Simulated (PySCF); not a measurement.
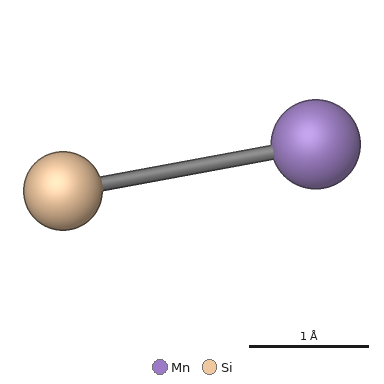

A diatomic species, drawn at its PBEsol/x2c-TZVPPall (UKS) bond length. Charge 0, quartet. Singly occupied orbitals: δ↑↑ σ↑. Program: PySCF 2.14.0; spin-free X2C-1e, Gaussian nucleus.

Give the equilibrium distance, the harmonic wavenumber and the dissociation energy to ground-configuration atoms with BLYP/x2c-TZVPPall (UKS); BP86/x2c-TZVPPall (UKS); CAM-B3LYP/x2c-TZVPPall (UKS); PBE/x2c-TZVPPall (UKS); PBE0/x2c-TZVPPall (UKS); PBEsol/x2c-TZVPPall (UKS); r2SCAN/x2c-TZVPPall (UKS); revPBE/x2c-TZVPPall (UKS).

The species is MnSi.

```
                       level  r_e (Å)  ω_e (cm⁻¹)  D_e (eV)
     BLYP/x2c-TZVPPall (UKS)    2.223         356      2.43
     BP86/x2c-TZVPPall (UKS)    2.210         365      2.77
CAM-B3LYP/x2c-TZVPPall (UKS)    2.306         326      1.52
      PBE/x2c-TZVPPall (UKS)    2.227         359      2.77
     PBE0/x2c-TZVPPall (UKS)    2.329         327      1.98
   PBEsol/x2c-TZVPPall (UKS)    2.200         370      3.01
   r2SCAN/x2c-TZVPPall (UKS)    2.287         341      2.44
   revPBE/x2c-TZVPPall (UKS)    2.247         350      2.60
```

The determinant isn't a pure spin state (⟨S²⟩ up to 5.63).
